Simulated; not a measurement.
Si₂NH₇ and related structures: several calculations on one system

**1. Relaxation**

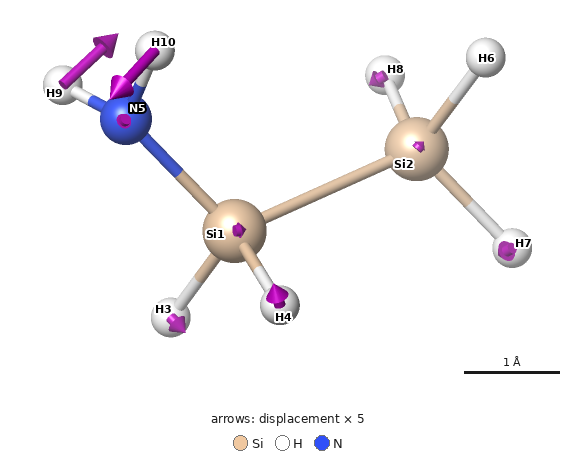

A relaxation of Si₂NH₇. The starting structure is drawn; purple arrows show the displacements, 5 times their true length. The two geometries are superimposed by the best rigid fit.

The picture is a ball-and-stick view, seen at a tilt.

Method: RKS PBE0-D4/def2-TZVP.

The input:
```yaml
crystal:
  periodic: [false, false, false]
  atoms:
    - {symbol: Si, position_ang: [-0.687860, -0.209525, -0.991436]}
    - {symbol: Si, position_ang: [0.600686, -1.398746, 0.586398]}
    - {symbol: H, position_ang: [-0.577343, -0.934109, -2.285898]}
    - {symbol: H, position_ang: [-2.096300, -0.251903, -0.515119]}
    - {symbol: N, position_ang: [-0.201998, 1.416880, -1.249467]}
    - {symbol: H, position_ang: [0.571856, -0.710825, 1.925592]}
    - {symbol: H, position_ang: [0.100404, -2.776608, 0.844844]}
    - {symbol: H, position_ang: [2.038805, -1.468193, 0.209678]}
    - {symbol: H, position_ang: [0.555576, 1.610116, -1.884254]}
    - {symbol: H, position_ang: [-0.187399, 2.043727, -0.458207]}
basis:
  gaussian: {orbitals: def2-TZVP}
hamiltonian: {xc: pbe0, dispersion: d4}
relax: {f_tol: 0.005, max_steps: 200}
```

Command:
```bash
dft run in.yaml --threads 4 --pin off --events-out ev --progress --plain --max-ram 9574MiB
```

**Atoms of which element are displaced furthest, and by how much?**

Hydrogen: up to 0.17 Å, against 0.03 Å for nitrogen.

**Describe the change and its energy.**

The largest moves after the best rigid fit, 0.17 Å, are those of H9 and H10. By element the largest moves are H 0.17 Å, N 0.03 Å, Si 0.03 Å. Among the contacts that change: Si2–H6 1.506 → 1.491 Å, Si1–N5 1.717 → 1.727 Å, Si1–Si2 2.359 → 2.352 Å. Among the angles between lasting bonds that change: H6–Si2–H7 105.2° → 108.1°, H4–Si1–N5 110.1° → 107.7°. After 8 geometry steps the energy has fallen by 0.018 eV. The largest force component goes from 0.43 to 0.00033 eV/Å.

**2. Relaxation**

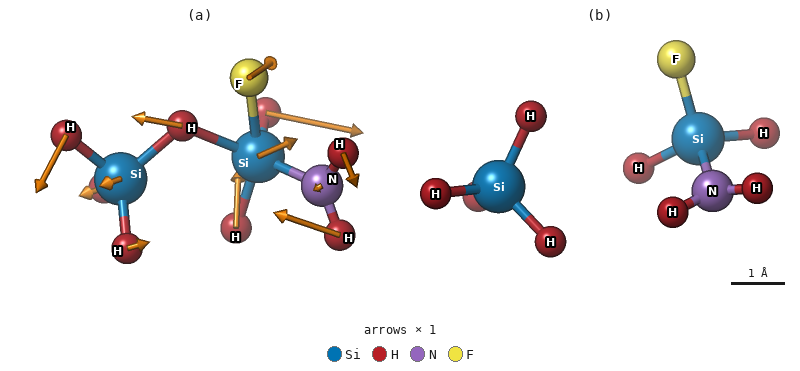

The structure of Si2NH8F (started from a transition state, displaced along its imaginary mode) before (left) and after (right) a relaxation, at one scale. The orange arrows give the displacements, at their true length.

A ball-and-stick model, seen face on.

All numbers below come from an electronic-structure code, RKS PBE0-D4/def2-TZVP.

The input:
```yaml
crystal:
  periodic: [false, false, false]
  atoms:
    - {symbol: Si, position_ang: [-0.735107, 0.359472, -0.419471]}
    - {symbol: Si, position_ang: [0.748580, -1.382833, 0.990482]}
    - {symbol: H, position_ang: [-0.280984, -0.801578, -1.335860]}
    - {symbol: H, position_ang: [-2.167824, 0.026805, -0.223986]}
    - {symbol: N, position_ang: [-0.079908, 1.631768, -1.296686]}
    - {symbol: H, position_ang: [0.003763, 0.001730, 1.103343]}
    - {symbol: F, position_ang: [-0.760514, 1.390931, 1.072881]}
    - {symbol: H, position_ang: [1.140562, -1.415103, 2.417876]}
    - {symbol: H, position_ang: [-0.132583, -2.537492, 0.659771]}
    - {symbol: H, position_ang: [1.951343, -1.378224, 0.117230]}
    - {symbol: H, position_ang: [0.350615, 1.539883, -2.194061]}
    - {symbol: H, position_ang: [-0.037844, 2.564443, -0.891518]}
basis:
  gaussian: {orbitals: def2-TZVP}
hamiltonian: {xc: pbe0, dispersion: d4}
relax: {f_tol: 0.005, max_steps: 200}
```

Launched with:
```bash
dft run in.yaml --threads 4 --pin off --events-out ev --progress --plain --max-ram 9574MiB
```

Summarise the run.

Answer. Over 42 accepted moves (45 points after the start) the energy falls by 195.5 kJ/mol. Largest force component: 1.2 eV/Å at the start, 0.0016 eV/Å at the end. The line search rejected the trial steps at points 9, 13, 27 of the run, counted from 0. The largest move after the best rigid fit is that of H4, 1.92 Å. Largest moves by element: H 1.92 Å, F 1.18 Å, Si 0.90 Å, N 0.21 Å. Near-neighbour distances that change, for instance: Si1–H6 1.730 → 3.467 Å, Si1–Si2 2.688 → 4.061 Å, Si1–F7 1.814 → 1.605 Å, Si2–H6 1.576 → 1.484 Å. Bonds break, among them: Si1–H6 (1.73 → 3.47 Å). Among the angles between lasting bonds that change: H3–Si1–F7 156.6° → 105.8°, N5–Si1–F7 90.3° → 114.8°, H4–Si1–N5 128.0° → 108.6°. The run took 4.1 min on 4 threads of Intel Xeon @ 2.50GHz, with other jobs on the host.

**3. Reaction**

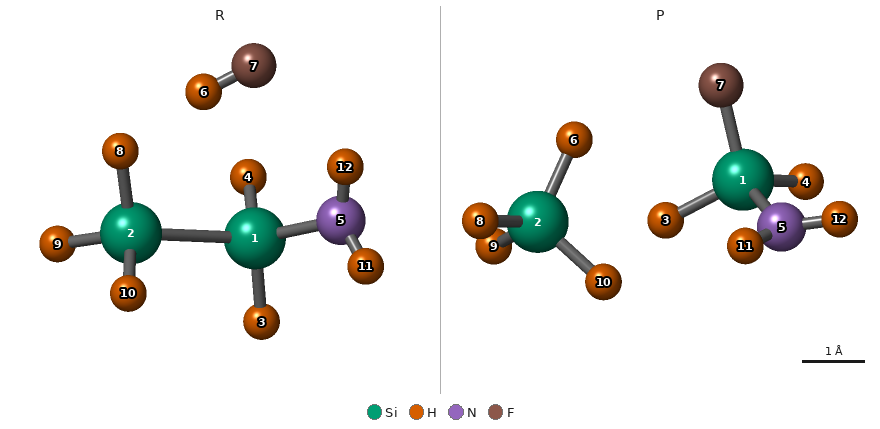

Reactant (R) and product (P) of one elementary step of Si2NH8F. The picture is a ball-and-stick view, seen face on.

Stationary points at PBE0-D4/def2-TZVP, single-point energies with CCSD(T)/CBS, wB97X-V, r2SCAN0-D4, B97M-V, r2SCAN-D4, PBE0-D4 (def2-TZVPP where no basis is named). The energies are electronic, without zero-point or thermal terms, and both ends are the minima reached downhill from the saddle, with any fragments still in contact. CCSD(T)/CBS stands for a frozen-core estimate: MP2 correlation extrapolated from def2-TZVPP and def2-QZVPP, CCSD(T) minus MP2 from the smaller set.

R:
```xyz
12

Si   -0.7088   -0.2022   -0.9781
Si    0.5913   -1.4057    0.5793
H    -0.6324   -0.9317   -2.2723
H    -2.1088   -0.2232   -0.4760
N    -0.2046    1.4164   -1.2496
H     0.1344    0.9046    1.9634
F    -0.1425    1.7857    1.8483
H     0.5969   -0.7139    1.9168
H     0.0762   -2.7756    0.8508
H     2.0211   -1.4967    0.1765
H     0.5439    1.5971   -1.8987
H    -0.1666    2.0450   -0.4605
```

P:
```xyz
12

Si   -1.4491    0.7990   -0.7456
Si    1.2254   -1.5171    1.2482
H    -1.3060   -0.6725   -0.6674
H    -2.5207    1.2473   -1.6617
N     0.0224    1.4480   -1.2779
H     0.3900   -0.4789    1.9008
F    -1.9026    1.2728    0.7188
H     2.3636   -1.8761    2.1311
H     0.4086   -2.7219    0.9629
H     1.7617   -0.9780   -0.0307
H     0.9063    1.0854   -0.9609
H     0.1004    2.3918   -1.6177
```

> What is the transition state like, and how high is the barrier?

Counted by bonded pieces, R holds HF + Si₂H₇N and P holds SiH₄ + SiH₄NF. From R over the saddle to P, bonds form: Si1–F7 (3.50 → 1.99 → 1.60 Å), Si2–H6 (2.73 → 1.83 → 1.48 Å). Bonds break: Si1–Si2 (2.36 → 2.57 → 4.06 Å), H6–F7 (0.93 → 1.18 → 3.12 Å). The saddle has one imaginary mode, 1054i cm⁻¹. With CCSD(T)/CBS the barrier is 138.4 kJ/mol from R and 292.2 kJ/mol from P, and P lies 153.8 kJ/mol below R.

```tsv
level	barrier from R (kJ/mol)	barrier from P (kJ/mol)	P less R (kJ/mol)
CCSD(T)/CBS	138.4	292.2	−153.8
wB97X-V	131.3	284.3	−152.9
r2SCAN0-D4	125.5	275.2	−149.6
B97M-V	125.7	275.2	−149.5
r2SCAN-D4	110.1	256.8	−146.7
PBE0-D4	123.4	256.5	−133.1
```

Against CCSD(T)/CBS, wB97X-V comes closest on the barrier from R (−7.0 kJ/mol) and r2SCAN-D4 misses most (−28.2 kJ/mol).

Saddle geometry:

```xyz
12

Si   -0.6952    0.2462   -0.4908
Si    0.7181   -1.3580    0.9421
H    -0.3035   -0.8425   -1.4526
H    -2.1340    0.0255   -0.2398
N    -0.0818    1.6081   -1.2830
H    -0.0922    0.2631    1.2150
F    -0.6582    1.2965    1.2036
H     1.1163   -1.3752    2.3808
H    -0.1262   -2.5484    0.6682
H     1.9452   -1.3818    0.1081
H     0.3536    1.5455   -2.1854
H    -0.0421    2.5207   -0.8663
```

The saddle point in the same view, with dashed sticks for the bonds that form or break:

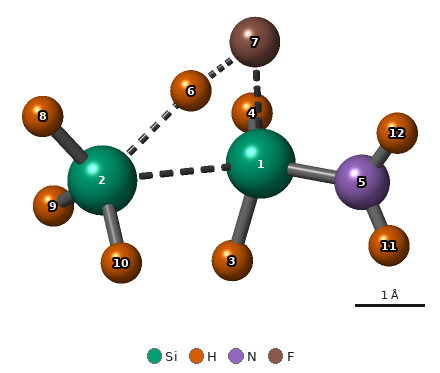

**4. Path**

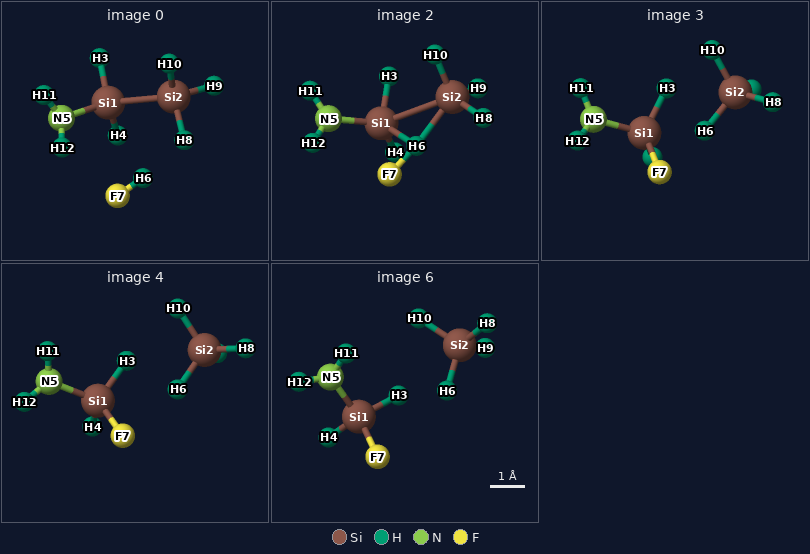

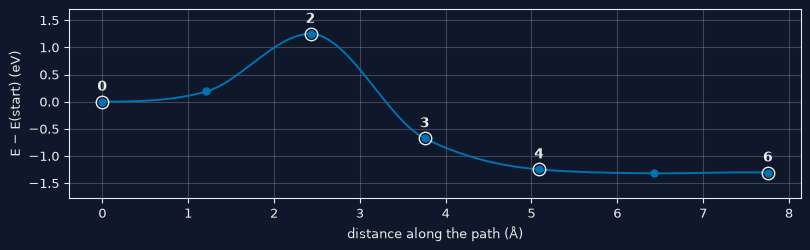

A nudged-elastic-band calculation for Si₂NH₈F. Images are numbered from 0 (start) to 6 (end). The picture is a ball-and-stick view, seen at a tilt.

All numbers below come from RKS PBE0-D4/def2-SVP.

The input:
```yaml
crystal:
  periodic: [false, false, false]
  atoms:
    - {symbol: Si, position_ang: [-0.687860, -0.209525, -0.991436]}
    - {symbol: Si, position_ang: [0.600686, -1.398746, 0.586398]}
    - {symbol: H, position_ang: [-0.577343, -0.934109, -2.285898]}
    - {symbol: H, position_ang: [-2.096300, -0.251903, -0.515119]}
    - {symbol: N, position_ang: [-0.201998, 1.416880, -1.249467]}
    - {symbol: H, position_ang: [0.085495, 0.900831, 1.967848]}
    - {symbol: F, position_ang: [-0.201823, 1.778155, 1.850022]}
    - {symbol: H, position_ang: [0.571856, -0.710825, 1.925592]}
    - {symbol: H, position_ang: [0.100404, -2.776608, 0.844844]}
    - {symbol: H, position_ang: [2.038805, -1.468193, 0.209678]}
    - {symbol: H, position_ang: [0.555576, 1.610116, -1.884254]}
    - {symbol: H, position_ang: [-0.187399, 2.043727, -0.458207]}
basis:
  gaussian: {orbitals: def2-SVP}
hamiltonian: {xc: pbe0, dispersion: d4}
neb:
  images: 5
  climbing: true
  max_iterations: 40
  initial_path: idpp
  final_atoms:
    - {symbol: Si, position_ang: [-1.438937, 0.915043, -0.621451]}
    - {symbol: Si, position_ang: [1.202919, -1.605073, 1.156661]}
    - {symbol: H, position_ang: [-1.416960, -0.562366, -0.528551]}
    - {symbol: H, position_ang: [-2.550197, 1.445689, -1.441294]}
    - {symbol: N, position_ang: [0.025728, 1.426197, -1.302166]}
    - {symbol: H, position_ang: [0.526513, -0.490280, 1.864699]}
    - {symbol: F, position_ang: [-1.708128, 1.443081, 0.869668]}
    - {symbol: H, position_ang: [2.384768, -2.052989, 1.935513]}
    - {symbol: H, position_ang: [0.261507, -2.736416, 0.972797]}
    - {symbol: H, position_ang: [1.659532, -1.129500, -0.177172]}
    - {symbol: H, position_ang: [0.901064, 0.990758, -1.062704]}
    - {symbol: H, position_ang: [0.152290, 2.355656, -1.666000]}
```

Run as
```bash
dft run in.yaml --threads 4 --pin off --events-out ev --progress --plain --max-ram 9574MiB
```

> Describe the mechanism and the energy profile.

Breaking: H6–F7 (0.93 → 1.18 at the top → 3.12 Å), Si1–Si2 (2.36 → 2.59 at the top → 4.06 Å). Forming: Si1–F7 (3.50 → 1.97 at the top → 1.60 Å), Si2–H6 (2.73 → 1.82 at the top → 1.48 Å). The highest point, image 2, lies 1.25 eV above the start and 2.56 eV above the end; the end is at −1.31 eV relative to the start. Image 5 lies below both ends, at −1.32 eV, so an end isn't at the bottom of its valley. The band converged in 20 iterations. The largest component of the band force went from 5.3 to 0.049 eV/Å. The climbing image converged on the top of the path. The largest force component is 0.29 eV/Å at the start and 0.91 eV/Å at the end; unless such forces sit on atoms held in place, that end is no minimum, and the barrier measured from it can be far off.

The run took 7.6 min on 4 threads of Intel Xeon @ 2.50GHz (shared host).
